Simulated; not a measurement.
# Layer-resolved density of states of honeycomb ZnO under 2H-MoSSe

The density of states of honeycomb ZnO under 2H-MoSSe, projected onto the atoms of each layer (PBE-D3(BJ), 18 × 18 k-points in the plane). Symbols along the top name the layers, the dashed line is the valence edge. The brightest or darkest 1 % of values share one colour.

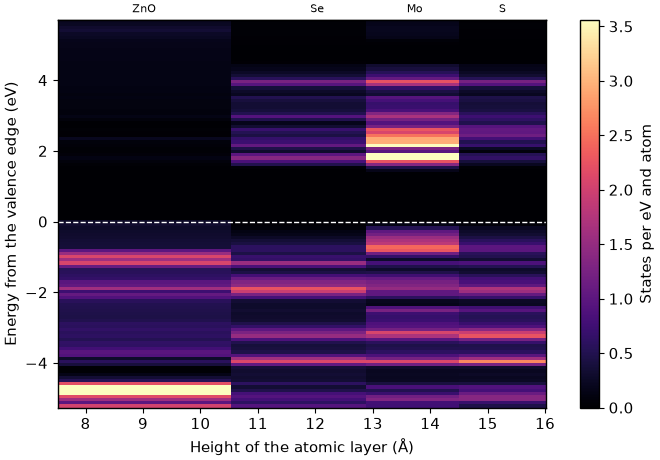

On this mesh of k-points the gap is 1.36 eV, and no layer has states in it. In the top 1 eV of the valence band the Mo layer at 13.7 Å has the most states per atom (1.21 per eV), in the lowest 1 eV of the conduction band the Mo layer at 13.7 Å (2.01). Both sheets share one cell in the plane, so at least one of them is strained.

Values given without a source come from calculations.

The run (SCF, bands and DOS, PBE-D3(BJ), ZnMoSeSO, 5 atoms, k-mesh 18×18×1, cutoff 420 eV) took 36 s on 2 threads of Intel Xeon at 2.70GHz, shared host.
